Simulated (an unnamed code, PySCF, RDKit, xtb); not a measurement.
# Solving CH3NSi−, step by step, part 2 of 2

Only the formula CH3NSi− is given (charge -1, odd number of electrons). Aim: find the structure of lowest free energy at 298.15 K, then its properties.

xtb, the unnamed code and PySCF; isolated molecules. The steps go on from the part before.

### Step 11. c679a at MP2/def2-TZVPPD

The input, input.yaml:

```yaml
basis:
  gaussian:
    orbitals: def2-TZVPPD.json
crystal:
  periodic: [false, false, false]
  atoms:
    - {symbol: C, position_ang: [-1.231157, -2.454315, 0.745871]}
    - {symbol: "N", position_ang: [-1.741369, -3.413627, 1.230169]}
    - {symbol: Si, position_ang: [-0.554010, -0.541957, 0.720198]}
    - {symbol: H, position_ang: [0.853872, -0.856739, 0.243849]}
    - {symbol: H, position_ang: [-1.300689, -0.104404, -0.528366]}
    - {symbol: H, position_ang: [-0.265799, 0.925446, 1.346125]}
magnetization:
  spin_polarized: true
  initial_magnetization: 1
total_charge: -1
correlation:
  method: mp2
  frozen_orbitals: {H: 0, C: 1, Si: 5, "N": 1}
```

The basis set def2-TZVPPD is read from a file made from the Basis Set Exchange's data (not shown).

The run is started by

```sh
dft run input.yaml --threads 2 --pin off --max-ram 4350MiB --events-out events.jsonl --progress --plain --runs-dir runs
```

What it wrote, shortened:

```text
Warning: RAYON_NUM_THREADS=2 ignored (pool sized by the plan → 2); use --threads N
Functional definition: HF
  name "HF"
[...]
1011 factors; integrals over basis functions are off by at most 6.4e-4 eV
[...]
mean field -10421.79086079 eV, -382.9937499905 hartree, gradient 3.3e-6 eV, S^2 0.813254; 2 other end points of the search recorded, 0 dependent functions left out
7 core orbitals not correlated: weight in the atoms' cores, before any rotation towards them, 1.000 or more for the frozen orbitals, at most 0.000 for the correlated occupied ones
reference -10421.79086079 eV, -382.9937499905 hartree; 9, 8 occupied and 157, 158 virtual orbitals, 1011 factors
second order -13.04795900 eV of doubles, -0.00000000 eV of singles
Total energy: -10434.83881979 eV, -383.4732536395 hartree
```

Wall time 3.9 s (2 threads of Arm Neoverse V2, shared host).

### Step 12. c221b at CCSD(T)/def2-SVPD

The input, input.yaml:

```yaml
crystal:
  periodic: [false, false, false]
  atoms:
    - {symbol: C, position_ang: [-1.227569, -1.698396, 1.307171]}
    - {symbol: N, position_ang: [-0.456991, -0.757819, 0.851941]}
    - {symbol: Si, position_ang: [0.289939, -0.612229, -0.775660]}
    - {symbol: H, position_ang: [-1.675040, -2.511322, 0.670352]}
    - {symbol: H, position_ang: [-1.478214, -1.767248, 2.392405]}
    - {symbol: H, position_ang: [0.465619, 0.946085, -0.735731]}
basis:
  gaussian: {orbitals: def2-SVPD}
total_charge: -1
magnetization: {spin_polarized: true, initial_magnetization: 1}
correlation: {method: ccsd_t, frozen_orbitals: {H: 0, C: 1, Si: 5, "N": 1}}
scf: {omitted_lower_state_checks: [cluster_reference]}
```

The run is started by

```sh
dft run input.yaml --threads 2 --pin off --max-ram 4350MiB --events-out events.jsonl --progress --plain --runs-dir runs
```

What it wrote, shortened:

```text
Warning: RAYON_NUM_THREADS=2 ignored (pool sized by the plan → 2); use --threads N
[... 2 set-up lines as earlier in the session ...]
[...]
866 factors; integrals over basis functions are off by at most 1.2e-3 eV
[...]
mean field -10415.77014526 eV, -382.7724927756 hartree, gradient 2.3e-6 eV, S^2 0.987021; 1 other end points of the search recorded, 0 dependent functions left out
7 core orbitals not correlated: weight in the atoms' cores, before any rotation towards them, 1.000 or more for the frozen orbitals, at most 0.000 for the correlated occupied ones
reference -10415.77014526 eV, -382.7724927756 hartree; 9, 8 occupied and 72, 73 virtual orbitals, 866 factors
second order -10.63689309 eV of doubles, -0.00000000 eV of singles
cycle   1  -11.19234581 eV  change   -5.6e-1 eV  update   1.2e-1
[...]
cycle  16  -11.95072941 eV  change    1.4e-7 eV  update   7.7e-6
perturbative correction -0.52280977 eV, -0.0192129048 hartree
Total energy: -10428.24368444 eV, -383.2308868857 hartree
Checks for a lower state left out: cluster_reference
```

It took 9 s on 2 threads of Arm Neoverse V2, shared host; peak memory 0.53 GiB.

### Step 13. The ranking

Energies in kcal/mol from c679a; G adds the thermal terms to the CCSD(T)/def2-SVPD energy. The columns left of the relaxed level are at the tight-binding geometries.

```csv
label,SMILES,spin,GFN2-xTB,HF/STO-3G,r2SCAN-D4/def2-SVPD,BLYP-D3(BJ)/def2-SVPD,HF/def2-SVPD,MP2/def2-SVPD,CCSD(T)/def2-SVPD,G,share at equilibrium,T1
c679a,[N-]=[C][SiH3],doublet,0.0,0.0,0.0,0.0,0.0,0.0,0.0,0.0,100.0 %,0.026
c221b,[CH2]N=[SiH-],doublet,20.6,3.6,3.3,5.9,7.1,18.1,9.2,12.5,< 0.1 %,0.044
c532a,C=[Si][NH-],doublet,29.2,36.8,5.6,9.3,21.6,15.7,12.2,16.6,< 0.1 %,0.055
```

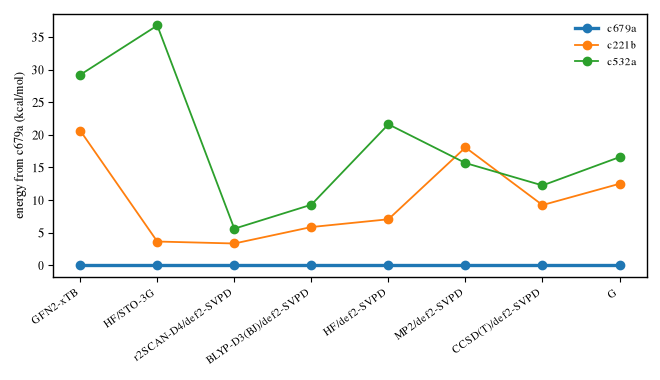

The finalists at each level, measured from c679a.

Lowest found: c679a, `[N-]=[C][SiH3]`, a doublet of point group Cs. Bond lengths: C1–N2 1.190 Å, C1–Si3 2.029 Å, Si3–H4 1.519 Å, Si3–H5 1.519 Å, Si3–H6 1.621 Å. Angles: N2–C1–Si3 155.3°, C1–Si3–H4 96.8°, C1–Si3–H5 96.8°, C1–Si3–H6 155.2°, H4–Si3–H5 104.9°, H4–Si3–H6 98.3°, H5–Si3–H6 98.3°.

```xyz
6

C    -1.2312   -2.4543    0.7459
N    -1.7414   -3.4136    1.2302
Si   -0.5540   -0.5420    0.7202
H     0.8539   -0.8567    0.2438
H    -1.3007   -0.1044   -0.5284
H    -0.2658    0.9254    1.3461
```

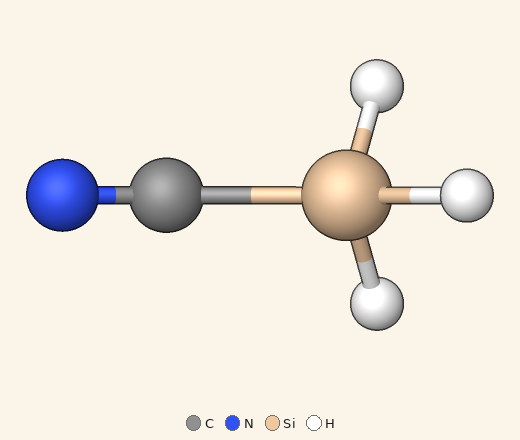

The lowest structure found, seen from a chosen angle (carbon grey, nitrogen blue, silicon light orange, hydrogen white).

### Step 14. Density, orbitals and dipole (PBE0/def2-TZVPD)

The input, input.yaml:

```yaml
crystal:
  periodic: [false, false, false]
  atoms:
    - {symbol: C, position_ang: [-1.231157, -2.454315, 0.745871]}
    - {symbol: "N", position_ang: [-1.741369, -3.413627, 1.230169]}
    - {symbol: Si, position_ang: [-0.554010, -0.541957, 0.720198]}
    - {symbol: H, position_ang: [0.853872, -0.856739, 0.243849]}
    - {symbol: H, position_ang: [-1.300689, -0.104404, -0.528366]}
    - {symbol: H, position_ang: [-0.265799, 0.925446, 1.346125]}
basis:
  gaussian:
    orbitals: def2-TZVPD
total_charge: -1
magnetization:
  spin_polarized: true
  initial_magnetization: 1
hamiltonian:
  xc: pbe0
output:
  forces: true
  orbitals: {seedname: orbitals}
```

The run is started by

```sh
dft run input.yaml --threads 2 --pin off --max-ram 4350MiB --events-out events.jsonl --progress --plain --runs-dir runs
```

What it wrote, shortened:

```text
Warning: RAYON_NUM_THREADS=2 ignored (pool sized by the plan → 2); use --threads N
Functional definition: PBE0
  name "PBE0"
[...]
802 factors; their error is unknown
[...]
mean field -10447.16431134 eV, -383.9262070996 hartree, gradient 8.7e-5 eV, S^2 0.757916; 0 other end points of the search recorded, 0 dependent functions left out
[...]
reference -10447.16435115 eV, -383.9262085624 hartree; 16, 15 occupied and 128, 129 virtual orbitals, 802 factors
[...]
Atom 1 at    -1.741369    -3.413627     1.230169 Å, force     0.958692     1.739953    -0.968421 eV/Å
Atom 2 at    -0.554010    -0.541957     0.720198 Å, force     0.101238     0.087822    -0.191133 eV/Å
Atom 3 at     0.853872    -0.856739     0.243849 Å, force    -0.230271     0.004177     0.112932 eV/Å
Atom 4 at    -1.300689    -0.104404    -0.528366 Å, force     0.075157    -0.102354     0.221665 eV/Å
Atom 5 at    -0.265799     0.925446     1.346125 Å, force    -0.051431    -0.288723    -0.138884 eV/Å
Dipole moment:     0.068893     0.090772    -0.103152 e Å
```

It took 3.3 s on 2 threads of Arm Neoverse V2, shared host.

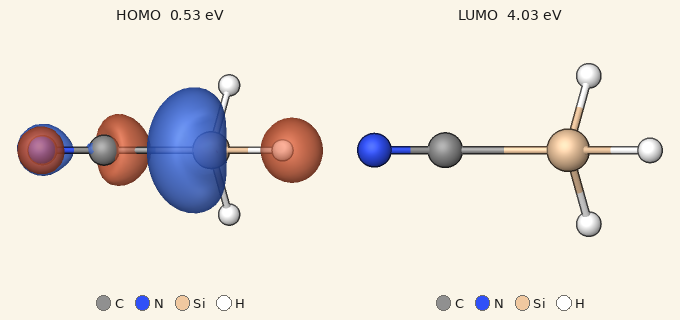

Frontier orbitals of this run (spin up), surfaces at ±0.2 Å^-3/2.

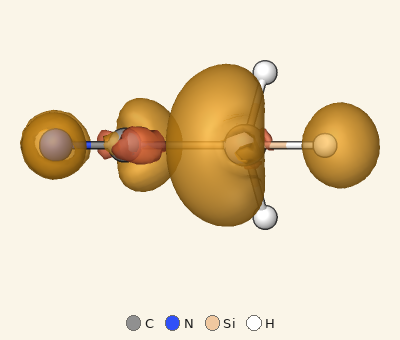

Spin density, surfaces at ±0.03 e/Å³.

### Step 15. Frequencies after a tight-binding relaxation (GFN2-xTB)

The input, start.xyz:

```xyz
6
c679a
C     -1.231157    -2.454315     0.745871
N     -1.741369    -3.413627     1.230169
Si    -0.554010    -0.541957     0.720198
H      0.853872    -0.856739     0.243849
H     -1.300689    -0.104404    -0.528366
H     -0.265799     0.925446     1.346125
```

The run is started by

```sh
xtb start.xyz --gfn 2 --ohess tight --chrg -1 --uhf 1
```

What it wrote, shortened:

```text
[...]
         ::                     SUMMARY                     ::
         :::::::::::::::::::::::::::::::::::::::::::::::::::::
         :: total energy              -8.405026445453 Eh    ::
         :: gradient norm              0.000124523057 Eh/a0 ::
         :: HOMO-LUMO gap              0.943436005348 eV    ::
         ::.................................................::
         :: SCC energy                -8.518662446894 Eh    ::
         :: -> isotropic ES            0.131158909175 Eh    ::
         :: -> anisotropic ES          0.011806087738 Eh    ::
         :: -> anisotropic XC          0.011406376006 Eh    ::
         :: -> dispersion             -0.004362578464 Eh    ::
         :: repulsion energy           0.113636001440 Eh    ::
         :: add. restraining           0.000000000000 Eh    ::
         :: total charge              -1.000000000000 e     ::
         :::::::::::::::::::::::::::::::::::::::::::::::::::::
[...]
          | TOTAL ENERGY               -8.405026445453 Eh   |
          | TOTAL ENTHALPY             -8.372104601153 Eh   |
          | TOTAL FREE ENERGY          -8.403447909415 Eh   |
          | GRADIENT NORM               0.000124401830 Eh/α |
[...]
```

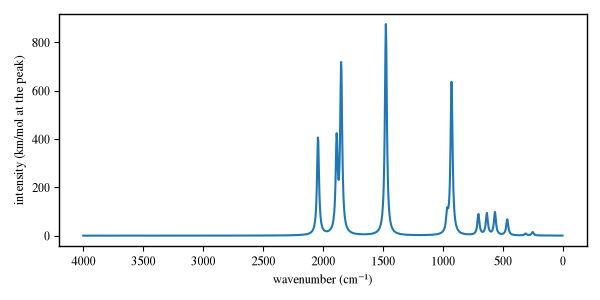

Harmonic infrared spectrum, unscaled, lines broadened by 10 cm⁻¹.

### Step 16. Electronic excitations (TD-B3LYP/def2-SVPD)

The input, calc.py:

```python
from pyscf import gto, dft, tdscf

mol = gto.M(
    atom='''
C       -1.231157      -2.454315       0.745871
N       -1.741369      -3.413627       1.230169
Si      -0.554010      -0.541957       0.720198
H        0.853872      -0.856739       0.243849
H       -1.300689      -0.104404      -0.528366
H       -0.265799       0.925446       1.346125
''',
    verbose=3,
    charge=-1,
    spin=1,
    basis='def2-svpd',
    max_memory=3100,
)

myscf = dft.UKS(mol, xc='b3lyp')
myscf = myscf.density_fit(auxbasis='def2-universal-jkfit')
myscf.grids.level = 2
myscf.max_cycle = 100
myscf.kernel()
if not myscf.converged:
    myscf = myscf.newton().run(myscf.mo_coeff, myscf.mo_occ)

e_tot = myscf.e_tot
print(f'total energy: {e_tot:.8f} hartree')

td = tdscf.TDA(myscf)
td.nstates = 5
td.kernel()
td.analyze()
roots = td.e * 27.211386
osc = td.oscillator_strength()
print('state   eV      nm      f')
for i, (w, f) in enumerate(zip(roots, osc), 1):
    print('%3d %9.4f %8.1f %9.5f' % (i, w, 1239.842 / w, f))
```

The run is started by

```sh
OMP_NUM_THREADS=2 python calc.py
```

What it wrote:

```text
WARN: HOMO -0.135593382610137 >= LUMO -0.135593382610138

converged SCF energy = -383.985598906875  <S^2> = 0.75574859  2S+1 = 2.0057404
total energy: -383.98559891 hartree
Excitation energies (eV)
[2.43374202 2.71382815 3.56671378 3.68141866 4.60345236]

** Excitation energies and oscillator strengths **
state   eV      nm      f
  1    2.4337    509.4   0.01579
  2    2.7138    456.9   0.00990
  3    3.5667    347.6   0.17885
  4    3.6814    336.8   0.00664
  5    4.6035    269.3   0.00838
```

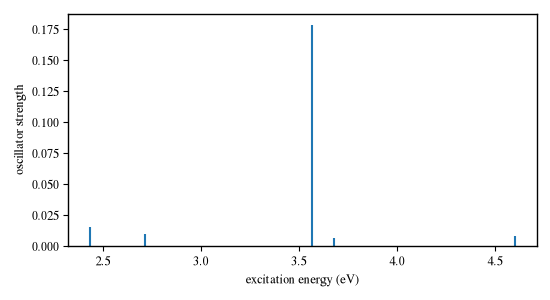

Vertical excitations as sticks.

The roots found:

```csv
excited state,energy (eV),strength
1,2.434,0.0158
2,2.714,0.0099
3,3.567,0.1789
4,3.681,0.0066
5,4.603,0.0084
```

### Step 17. One electron fewer at the same geometry (PBE0/def2-TZVPD)

The input, input.yaml:

```yaml
basis:
  gaussian:
    orbitals: def2-TZVPD
crystal:
  periodic: [false, false, false]
  atoms:
    - {symbol: C, position_ang: [-1.231157, -2.454315, 0.745871]}
    - {symbol: N, position_ang: [-1.741369, -3.413627, 1.230169]}
    - {symbol: Si, position_ang: [-0.554010, -0.541957, 0.720198]}
    - {symbol: H, position_ang: [0.853872, -0.856739, 0.243849]}
    - {symbol: H, position_ang: [-1.300689, -0.104404, -0.528366]}
    - {symbol: H, position_ang: [-0.265799, 0.925446, 1.346125]}
hamiltonian:
  xc: {name: PBE0}
```

The run is started by

```sh
dft run input.yaml --threads 2 --pin off --max-ram 4350MiB --events-out events.jsonl --progress --plain --runs-dir runs
```

What it wrote, shortened:

```text
Warning: RAYON_NUM_THREADS=2 ignored (pool sized by the plan → 2); use --threads N
[... 2 set-up lines as earlier in the session ...]
[...]
802 factors; their error is unknown
[...]
mean field -10445.72497156 eV, -383.8733123381 hartree, gradient 5.5e-5 eV, S^2 0.000000; 0 other end points of the search recorded, 0 dependent functions left out
reference -10445.72500426 eV, -383.8733135397 hartree; 15, 15 occupied and 129, 129 virtual orbitals, 802 factors
Total energy: -10445.72500426 eV, -383.8733135397 hartree
```

Run time: 1.4 s. Hardware: 2 threads of Arm Neoverse V2, shared host.

Difference from the parent: 1.44 eV. Only this spin of the product was run; a higher spin can lie lower.

### Step 18. The quartet at the same geometry (PBE0/def2-TZVPD)

The input, input.yaml:

```yaml
crystal:
  periodic: [false, false, false]
  atoms:
    - symbol: C
      position_ang: [-1.231157, -2.454315, 0.745871]
    - symbol: N
      position_ang: [-1.741369, -3.413627, 1.230169]
    - symbol: Si
      position_ang: [-0.554010, -0.541957, 0.720198]
    - symbol: H
      position_ang: [0.853872, -0.856739, 0.243849]
    - symbol: H
      position_ang: [-1.300689, -0.104404, -0.528366]
    - symbol: H
      position_ang: [-0.265799, 0.925446, 1.346125]
basis:
  gaussian: {orbitals: def2-TZVPD}
total_charge: -1
magnetization: {spin_polarized: true, initial_magnetization: 3}
hamiltonian: {xc: {name: PBE0}}
```

The run is started by

```sh
dft run input.yaml --threads 2 --pin off --max-ram 4350MiB --events-out events.jsonl --progress --plain --runs-dir runs
```

What it wrote, shortened:

```text
Warning: RAYON_NUM_THREADS=2 ignored (pool sized by the plan → 2); use --threads N
[... 2 set-up lines as earlier in the session ...]
[...]
802 factors; their error is unknown
[...]
mean field -10441.42701796 eV, -383.7153654566 hartree, gradient 3.5e-6 eV, S^2 3.763734; 6 other end points of the search recorded, 0 dependent functions left out
reference -10441.42705714 eV, -383.7153668963 hartree; 17, 14 occupied and 127, 130 virtual orbitals, 802 factors
Total energy: -10441.42705714 eV, -383.7153668963 hartree
```

Wall time 11 s (2 threads of Arm Neoverse V2, shared host).

It lies 5.74 eV above the doublet.

### Step 19. Stability of the SCF solution (PBE0/def2-SVP)

The input, job.py:

```python
# [N-]=[C][SiH3]
from pyscf import gto, dft

system = gto.Mole()
system.atom = [
    ('C', (-1.231157, -2.454315, 0.745871)),
    ('N', (-1.741369, -3.413627, 1.230169)),
    ('Si', (-0.554010, -0.541957, 0.720198)),
    ('H', (0.853872, -0.856739, 0.243849)),
    ('H', (-1.300689, -0.104404, -0.528366)),
    ('H', (-0.265799, 0.925446, 1.346125)),
]
system.spin = 1
system.charge = -1
system.verbose = 3
system.max_memory = 3100
system.basis = 'def2-svp'
system.build()

mf = dft.UKS(system, xc='pbe0')
mf = mf.density_fit(auxbasis='def2-universal-jkfit')
mf.grids.level = 3
mf.max_cycle = 100
mf.kernel()
if not mf.converged:
    mf = mf.newton().run(mf.mo_coeff, mf.mo_occ)

etot = mf.e_tot
print('E = %.10f Eh' % etot)
mo_i, mo_e, stable_i, stable_e = mf.stability(internal=True, external=True, return_status=True)
print('stable: internal', stable_i, 'external', stable_e)
```

The run is started by

```sh
OMP_NUM_THREADS=2 python job.py
```

What it wrote:

```text
WARN: HOMO -0.131318508886747 >= LUMO -0.131318508886751

converged SCF energy = -383.707691694688  <S^2> = 0.75714395  2S+1 = 2.0071312
E = -383.7076916947 Eh
<class 'pyscf.df.df_jk.DFUKS'> wavefunction is stable in the internal stability analysis
<class 'pyscf.df.df_jk.DFUKS'> wavefunction is stable in the real -> complex stability analysis
<class 'pyscf.df.df_jk.DFUKS'> wavefunction has an UHF/UKS -> GHF/GKS instability
stable: internal True external False
```

The stability test raises a flag; for an open shell a flag towards a general spinor solution can be the free rotation of the spin.

### Step 20. What came out

This closing draws on all 2 parts.

```
                                                        quantity                                                                                value
                                          lowest structure found                                                          [N-]=[C][SiH3], doublet, Cs
                                                   next finalist                                    [CH2]N=[SiH-], doublet, 12.5 kcal/mol higher in G
                       share at equilibrium, among the finalists                                                                              100.0 %
                                                          funnel  42 starts, 23 minima at GFN2-xTB, 11 screening runs, 1 rescued, 6 relaxed, 3 ranked
harmonic wavenumbers, lowest and highest (BLYP-D3(BJ)/def2-SVPD)                                                                    178 and 2040 cm⁻¹
                             rotational constants, same geometry                                                            2.791, 0.146, 0.1457 cm⁻¹
            HOMO energy (highest over α and β) (PBE0/def2-TZVPD)                                                                              0.53 eV
             LUMO energy (lowest over α and β) (PBE0/def2-TZVPD)                                                                              3.36 eV
                          lowest excitation (TD-B3LYP/def2-SVPD)                                                                  2.43 eV (f = 0.016)
                    strongest of the states computed, same level                                                                  3.57 eV (f = 0.179)
                                      vertical detachment energy                                                                              1.44 eV
                                   vertical quartet less doublet                                                                             +5.74 eV
```

**Reading.** `[N-]=[C][SiH3]` comes out lowest. Among the finalists first place is clear (12.5 kcal/mol); structures outside the list aren't covered. GFN2-xTB, r2SCAN-D4/def2-SVPD, BLYP-D3(BJ)/def2-SVPD, HF/def2-SVPD and MP2/def2-SVPD already put its bonding pattern lowest among the structures in one piece; HF/STO-3G favours the doublet [N-]=C[SiH2] (c315b, not a finalist). A large T1 diagnostic among the finalists warns that one reference determinant may not suffice. It concerns: the finalist C=[Si][NH-] (doublet). In an anion, excitations above the detachment energy lie in the continuum and hang on the basis, so they needn't be bound states. The stability test raises a flag; for an open shell a flag towards a general spinor solution can be the free rotation of the spin. Lowest found is not proven lowest: the search is finite, and each finalist counts with one conformer. Patterns outside the rules of the enumeration were met only by chance.
